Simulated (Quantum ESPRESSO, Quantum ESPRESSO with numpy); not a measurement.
# What limits the mobility in SnI2 (invented, fluorite type), part 2 of 2

Estimate the carrier mobilities of SnI2 (invented, fluorite type) from masses, dielectric constants, phonons and deformation potentials. The cell was relaxed beforehand at this level; its volume lies 5.0 % over that of the starting entry.

Quantum ESPRESSO 7.5; DFT PBEsol, scalar-relativistic, plane waves, PseudoDojo norm-conserving pseudopotentials.

So far, mean eps_0 (ions relaxed, fixed cell): step 6 (dynmat.x) 76.6.

### 8. Models fed with these numbers

The masses and dielectric data now enter closed formulas: Feynman's polaron for polar coupling, and, with the potentials and the stiffness, relaxation times for acoustic, polar and impurity scattering.

This step: DFT PBEsol, scalar-relativistic, plane waves, PseudoDojo norm-conserving pseudopotentials (Quantum ESPRESSO with numpy post-processing).

Numbers from this step:

```yaml
electron_hydrogenic_level: 0.755 meV, effective-mass donor or acceptor, conductivity mass and static constant
electron_bohr_radius: 125 Å
hole_hydrogenic_level: 1.54 meV, effective-mass donor or acceptor, conductivity mass and static constant
hole_bohr_radius: 61 Å
wannier_exciton_binding: 37.8, 0.507 meV, with eps_inf and with eps_static
```

Parabolic valleys; elastic rates added, polar scattering with in-scattering (Rode's ladder). Electrons at 300 K, model:

| n = N_ionised (cm^-3) | mobility (cm²/Vs) | \|S\| (uV/K) | conductivity (S/cm) | power factor (uW/cm K²) |
| --- | --- | --- | --- | --- |
| 1.00e15 | 75.1 | 1135 | 0.012 | 0.0155 |
| 1.00e16 | 75.1 | 936 | 0.12 | 0.106 |
| 1.00e17 | 75.1 | 738 | 1.2 | 0.655 |
| 1.00e18 | 74.9 | 540 | 12 | 3.51 |
| 1.00e19 | 75.5 | 345 | 121 | 14.4 |
| 1.00e20 | 88.6 | 162 | 1420 | 37.5 |

Isotropic Froehlich model, one effective LO mode; binding, v, w, mass and radius near 0 K, while the mobility takes v and w at 300 K. Polarons, by row:

```
 carrier  Froehlich alpha  alpha hw (meV)  Feynman binding energy (meV)     v     w  model mass v²/w² (band masses)  radius (Å)  Hellwarth mobility at 300 K (cm²/Vs)
electron             1.85            26.7                          27.5  3.18  2.69                            1.39        49.3                                  55.8
    hole             3.34            48.2                          50.9  3.46  2.44                            2.01        19.6                                  11.9
```

300 K, model. Mobility, electron, mobility against carriers:

```
carriers (cm^-3)  mobility, electron, mobility (cm²/Vs)
          1.0e15                                   75.1
          1.0e16                                   75.1
          1.0e17                                   75.1
          1.0e18                                   74.9
          1.0e19                                   75.5
          1.0e20                                   88.6
```

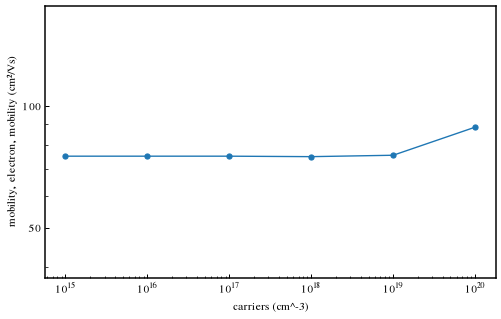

Mobility, electron, mobility, plotted against carriers.

Models at n = N_ionised = 1e16 cm^-3; no intervalley or optical deformation scattering. Electron mobility against temperature; values in cm²/Vs:

| temperature (K) | Hellwarth polaron | acoustic | polar optical | impurity | total |
| --- | --- | --- | --- | --- | --- |
| 100 | 130 | 28200 | 271 | 4.9e5 | 267 |
| 150 | 87 | 15400 | 140 | 8.1e5 | 139 |
| 200 | 70.6 | 9980 | 103 | 1.2e6 | 102 |
| 300 | 55.8 | 5430 | 76.5 | 2.0e6 | 75.1 |
| 400 | 48.2 | 3530 | 64.8 | 2.8e6 | 63.2 |
| 500 | 43.4 | 2530 | 57.6 | 3.8e6 | 55.8 |
| 700 | 37.2 | 1520 | 48.7 | 5.9e6 | 46.5 |

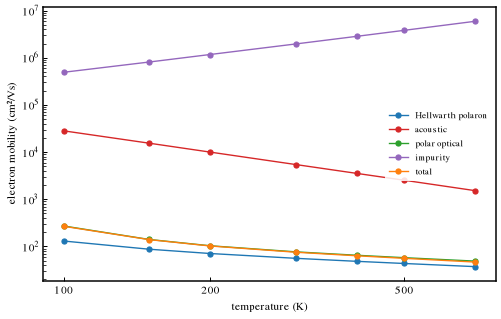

Electron mobility against temperature.

Models at n = N_ionised = 1e16 cm^-3; no intervalley or optical deformation scattering. Table of hole mobility, Hellwarth polaron by temperature:

```csv
temperature (K),"hole mobility, Hellwarth polaron (cm²/Vs)"
100,24.1
150,16.9
200,14.3
300,11.9
400,10.6
500,9.8
700,8.67
```

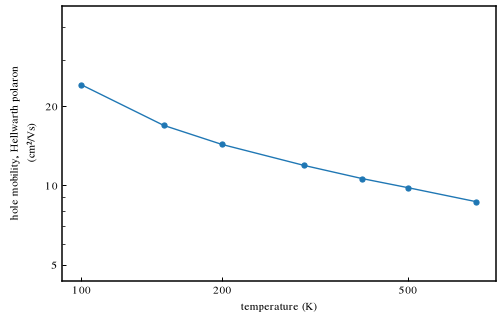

Hole mobility, Hellwarth polaron, plotted against temperature.

Formulas: α = (e²/4πε₀ħ)(1/ε∞ − 1/ε₀)√(m/2ħω) with the density-of-states mass of one valley; Feynman's variational v and w at temperature (Ōsaka), with Hellwarth's mobility on the conductivity mass; acoustic rate ∝ D² kT g(E)/C; Brooks–Herring impurities; elastic rates added at each energy, and the polar term solved with its in-scattering on Rode's ladder of energies E ± ħω; hydrogenic level 13.6 eV · m/ε₀² on the conductivity mass. The relaxation-time rows were computed again from the same inputs, since a first pass had left out the in-scattering and read low.

The models took:

| Property | Result |
| --- | --- |
| masses from | DFT PBEsol, scalar-relativistic, plane waves, PseudoDojo norm-conserving pseudopotentials  |
| coupling from | DFT PBEsol, scalar-relativistic, plane waves, PseudoDojo norm-conserving pseudopotentials  |
| ε∞ | 8.863  |
| ε static | 76.6  |
| LO energy | 14.42 meV, effective (Hellwarth-Biaggio B) |
| longitudinal modulus | 46.8 GPa |
| potential reference | deepest semicore band  |
| electron DOS mass | 0.365 m_e, one valley and band |
| electron conductivity mass | 0.325 m_e |
| electron valleys or bands | 6  |
| electron deformation potential | 2.71 eV (0.5 at least) |
| hole DOS mass | 1.19 m_e, one valley and band |
| hole conductivity mass | 0.665 m_e |
| hole valleys or bands | 3  |

### 9. Summary of results

```json
{"electron polaron": "α = 1.85, binding 27.5 meV, Hellwarth mobility (polar modes) 55.8 cm²/Vs at 300 K", "hole polaron": "α = 3.34, binding 50.9 meV, Hellwarth mobility (polar modes) 11.9 cm²/Vs at 300 K", "electron mobility, model, 300 K, 1e17 cm⁻³": "75.1 cm²/Vs", "electron hydrogenic level": "0.755 meV, effective-mass donor or acceptor, conductivity mass and static constant", "electron bohr radius": "125 Å", "hole hydrogenic level": "1.54 meV, effective-mass donor or acceptor, conductivity mass and static constant", "hole bohr radius": "61 Å", "Wannier exciton binding": "37.8, 0.507 meV, with eps_inf and with eps_static"}
```

**Reading.** The relaxation-time mobilities include in-scattering, computed again from the inputs after a first pass without it. Both carriers couple with intermediate strength, and form large polarons of raised mass. No relaxation-time mobility is given for the hole: its polar coupling is too strong for a scattering picture. The continuum model cannot tell whether a carrier traps itself on a few atoms, as holes do in many halides and oxides. Two models stand side by side: the polaron model dresses the carrier and counts polar modes alone, while the relaxation-time model keeps the bare mass and adds acoustic and impurity scattering, so their mobilities need not agree. Hellwarth's formula also reads low where kT is well under the phonon energy, by about 3kT/2ħω. For electrons at 300 K and 1e16 cm⁻³ the polar optical scattering limits the model's mobility. These are closed-form models on parabolic, isotropic bands, good for trends. They leave out intervalley, optical deformation and piezoelectric scattering, so where polar coupling is weak the mobilities can be several times too high, for holes up to ten times. Semilocal functionals usually give gaps that are too small, and light masses that are too light along with them. Spin–orbit coupling is left out, which can shift and split bands of the heavier elements. The structure was built on a prototype and is not known to exist; its stability against other structures was not tested.

Wall times in the study that this comes from, which may hold more runs than are used here (PBEsol, SnI2, 3 atoms, cutoff 72 Ry), on shared hosts:

| program | run | k-mesh | hardware | runs | wall time |
| --- | --- | --- | --- | --- | --- |
| Quantum ESPRESSO's pw.x | SCF | 6×6×6 | 4 MPI ranks of Arm Neoverse V1 | 1 | 18 s |
| Quantum ESPRESSO's pw.x | bands at fixed density | – | 4 MPI ranks of Arm Neoverse V1 | 1 | 86 s |
| Quantum ESPRESSO's ph.x | phonons by linear response | 6×6×6 | 4 MPI ranks of Arm Neoverse V1 | 1 | 6.5 min |
| Quantum ESPRESSO's dynmat.x | zone-centre modes, IR and Raman | 6×6×6 | 1 thread of Arm Neoverse V1 | 2 | 0.46 s each |

Each time is that of one step. Some steps read the files of earlier runs, which need not all be listed here.

[Launcher and loader lines and one remark on files are left out of these logs.]

[Logs are printed without paths, hosts, clocks, repeated set-up lines and the standing remarks that a program may print on its own settings, such as how far it seeks lower states.]

[Hosts, paths, dates, database ids (printed as entryN), source tags and the programs' standing remarks are cut or masked in the printed files.]
